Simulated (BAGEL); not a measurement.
# C3H4ClF (SMILES F/C=C/CCl): HF/6-31G(d) (density fitting with qzvpp-jkfit, spherical functions)

Aim: the energy change on altering one bond length of C3H4ClF at HF/6-31G* (density fitting with qzvpp-jkfit, spherical functions), from 2 runs. 

The results are computed with BAGEL 1.2.2.

1 further run of the same task is left out (it didn't finish).

## (1) The system as given

The species is C3H4ClF (9 atoms), meant as a singlet with charge 0. As SMILES, `F/C=C/CCl`. The shape is that of a GFN2-xTB optimisation. This is one conformer, not always the lowest.

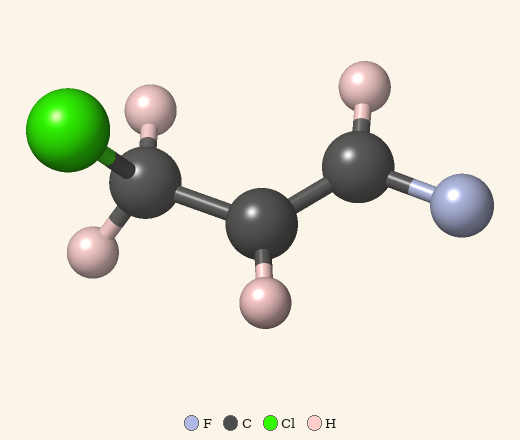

Viewed from a chosen angle; fluorine light blue, carbon dark grey, chlorine green, hydrogen pink.

## (2) A single-point energy at HF/6-31G(d) (density fitting with qzvpp-jkfit, spherical functions)

Input file calc.json:

```json
{ "bagel" : [

{
  "title" : "molecule",
  "basis" : "6-31gs.json",
  "df_basis" : "qzvpp-jkfit",
  "angstrom" : "true",
  "geometry" : [
    { "atom" : "F", "xyz" : [    1.968590,    1.190880,   -1.165760 ] },
    { "atom" : "C", "xyz" : [    0.770680,    0.644010,   -0.930220 ] },
    { "atom" : "C", "xyz" : [    0.515470,   -0.018010,    0.184160 ] },
    { "atom" : "C", "xyz" : [   -0.807360,   -0.620880,    0.477240 ] },
    { "atom" : "Cl", "xyz" : [   -1.636440,    0.349640,    1.748780 ] },
    { "atom" : "H", "xyz" : [    0.084230,    0.800650,   -1.750100 ] },
    { "atom" : "H", "xyz" : [    1.276460,   -0.100360,    0.946590 ] },
    { "atom" : "H", "xyz" : [   -0.710600,   -1.626890,    0.883190 ] },
    { "atom" : "H", "xyz" : [   -1.461030,   -0.619050,   -0.393880 ] }
  ]
},
{
  "title" : "hf"
},
{
  "title" : "print",
  "file" : "orbitals.molden",
  "orbitals" : "true"
}

]}
```

The basis set 6-31G* is read from a file made from the Basis Set Exchange's data (not shown).

Command:

```console
$ BAGEL_NUM_THREADS=1 BAGEL calc.json > calc.out
```

The log of the run:

```text
* using 1 threads per process

  ===============================================================
  ===============================================================

  *** Geometry ***

  { "atom" : "F", "xyz" : [      3.720096,      2.250437,     -2.202967 ] },
  { "atom" : "C", "xyz" : [      1.456374,      1.217003,     -1.757861 ] },
  { "atom" : "C", "xyz" : [      0.974097,     -0.034034,      0.348012 ] },
  { "atom" : "C", "xyz" : [     -1.525689,     -1.173293,      0.901853 ] },
  { "atom" : "Cl", "xyz" : [     -3.092423,      0.660724,      3.304715 ] },
  { "atom" : "H", "xyz" : [      0.159172,      1.513009,     -3.307210 ] },
  { "atom" : "H", "xyz" : [      2.412160,     -0.189653,      1.788796 ] },
  { "atom" : "H", "xyz" : [     -1.342839,     -3.074377,      1.668987 ] },
  { "atom" : "H", "xyz" : [     -2.760947,     -1.169835,     -0.744325 ] },

  Number of auxiliary basis functions:      502

  Since a DF basis is specified, we compute 2- and 3-index integrals:
    o Being stored without compression. Storage requirement is 0.027 GB

  Number of basis functions:       82
  Number of electrons      :       48

    * METHOD: MOLECULE                             0.79

  *** RHF ***

  === Nuclear Repulsion ===
   201.6042444370

      * DIIS with orbital gradients will be used.

  === RHF iteration (6-31gs.json) ===
      0       -674.68812169          0.01483838           0.17
      1       -674.78801421          0.00756304           0.14
      2       -674.81309966          0.00176033           0.13
      3       -674.81498608          0.00032854           0.15
      4       -674.81506854          0.00011188           0.14
      5       -674.81508083          0.00003326           0.14
      6       -674.81508235          0.00001843           0.15
      7       -674.81508263          0.00000486           0.14
      8       -674.81508266          0.00000217           0.14
      9       -674.81508267          0.00000089           0.14
     10       -674.81508267          0.00000032           0.14
     11       -674.81508267          0.00000012           0.14
     12       -674.81508267          0.00000005           0.14
     13       -674.81508267          0.00000002           0.15
     14       -674.81508267          0.00000001           0.17
    * SCF iteration converged.

    * Permanent dipole moment:
           (    0.088699,     0.649408,     0.589455) a.u.

    * METHOD: HF                                   2.63

    * METHOD: PRINT                                0.02

  ===============================================================
```

It took 3.9 s on 1 thread of Intel Xeon at 2.50GHz (Skylake/Cascade Lake), shared host; peak memory 0.12 GiB.

## (3) The distorted shape at the same level

Input file calc.json:

```json
{ "bagel": [

{
  "title": "molecule",
  "basis": "6-31gs.json",
  "df_basis": "qzvpp-jkfit",
  "angstrom": "true",
  "geometry": [
    { "atom": "F", "xyz": [       2.963475,       0.026269,      -2.691591 ] },
    { "atom": "C", "xyz": [       1.765565,      -0.520601,      -2.456051 ] },
    { "atom": "C", "xyz": [       1.510355,      -1.182621,      -1.341671 ] },
    { "atom": "C", "xyz": [       0.187525,      -1.785491,      -1.048591 ] },
    { "atom": "Cl", "xyz": [      -1.636440,       0.349640,       1.748780 ] },
    { "atom": "H", "xyz": [       1.079115,      -0.363961,      -3.275931 ] },
    { "atom": "H", "xyz": [       2.271345,      -1.264971,      -0.579241 ] },
    { "atom": "H", "xyz": [       0.284285,      -2.791501,      -0.642641 ] },
    { "atom": "H", "xyz": [      -0.466145,      -1.783661,      -1.919711 ] }
  ]
},

{
  "title": "hf",
  "charge": 0
},

{
  "title": "print",
  "file": "orbitals.molden",
  "orbitals": "true"
}

]}
```

The basis set 6-31G* is read from a file made from the Basis Set Exchange's data (not shown).

Command:

```console
$ BAGEL_NUM_THREADS=1 BAGEL calc.json > calc.out
```

The log of the run:

```text
* using 1 threads per process

  ===============================================================
  ===============================================================

  *** Geometry ***

  { "atom" : "F", "xyz" : [      5.600156,      0.049641,     -5.086370 ] },
  { "atom" : "C", "xyz" : [      3.336434,     -0.983793,     -4.641264 ] },
  { "atom" : "C", "xyz" : [      2.854157,     -2.234830,     -2.535391 ] },
  { "atom" : "C", "xyz" : [      0.354371,     -3.374089,     -1.981550 ] },
  { "atom" : "Cl", "xyz" : [     -3.092423,      0.660724,      3.304715 ] },
  { "atom" : "H", "xyz" : [      2.039232,     -0.687787,     -6.190612 ] },
  { "atom" : "H", "xyz" : [      4.292220,     -2.390449,     -1.094607 ] },
  { "atom" : "H", "xyz" : [      0.537221,     -5.275172,     -1.214415 ] },
  { "atom" : "H", "xyz" : [     -0.880886,     -3.370631,     -3.627728 ] },

  Number of auxiliary basis functions:      502

  Since a DF basis is specified, we compute 2- and 3-index integrals:
    o Being stored without compression. Storage requirement is 0.027 GB

  Number of basis functions:       82
  Number of electrons      :       48

    * METHOD: MOLECULE                             0.64

  *** RHF ***

  === Nuclear Repulsion ===
   161.7419691673

      * DIIS with orbital gradients will be used.

  === RHF iteration (6-31gs.json) ===
      0       -674.43903314          0.01633199           0.12
      1       -674.27413196          0.01902402           0.11
      2       -674.60616795          0.00539496           0.12
      3       -674.63438515          0.00164453           0.13
      4       -674.63650519          0.00055850           0.13
      5       -674.63687712          0.00024885           0.13
      6       -674.63699075          0.00014607           0.14
      7       -674.63702514          0.00003085           0.13
      8       -674.63702693          0.00001354           0.13
      9       -674.63702753          0.00000630           0.11
     10       -674.63702773          0.00000467           0.12
     11       -674.63702791          0.00000323           0.12
     12       -674.63702806          0.00000192           0.14
     13       -674.63702810          0.00000109           0.12
     14       -674.63702812          0.00000053           0.12
     15       -674.63702812          0.00000030           0.14
     16       -674.63702812          0.00000011           0.14
     17       -674.63702812          0.00000006           0.12
     18       -674.63702812          0.00000003           0.13
     19       -674.63702812          0.00000001           0.13
     20       -674.63702812          0.00000001           0.13
     21       -674.63702812          0.00000001           0.16
    * SCF iteration converged.

    * Permanent dipole moment:
           (   -3.004254,     2.652323,     4.697310) a.u.

    * METHOD: HF                                   3.28

    * METHOD: PRINT                                0.02

  ===============================================================
```

Wall time 4.5 s (1 thread of Intel Xeon at 2.50GHz (Skylake/Cascade Lake), shared host); peak memory 0.12 GiB.

## (4) What came out

At HF/6-31G* (density fitting with qzvpp-jkfit, spherical functions):

| quantity | value |
| --- | --- |
| first shape: total energy | -674.81508 Eh |
| first shape: dipole moment | 2.24 D |
| first shape: HOMO energy | -10.33 eV |
| first shape: LUMO energy | 4.00 eV |
| first shape: HOMO–LUMO gap | 14.33 eV |
| distorted shape: total energy | -674.63703 Eh |
| distorted shape: dipole moment | 15.69 D |
| distorted shape: HOMO energy | -7.60 eV |
| distorted shape: LUMO energy | -2.92 eV |
| distorted shape: HOMO–LUMO gap | 4.68 eV |
| energy change with the C4–Cl5 bond stretched from 1.802 to 3.964 Å | 4.845 eV |

In words: One bond (distorted shape) is far stretched, which a spin-restricted single reference describes badly; a broken-symmetry solution may lie lower. With the C4–Cl5 bond stretched from 1.802 to 3.964 Å the energy rises by 4.85 eV (112 kcal/mol). The first shape isn't relaxed at this level, so the change isn't measured from a minimum. A restricted reference can't describe the breaking bond well at this length.
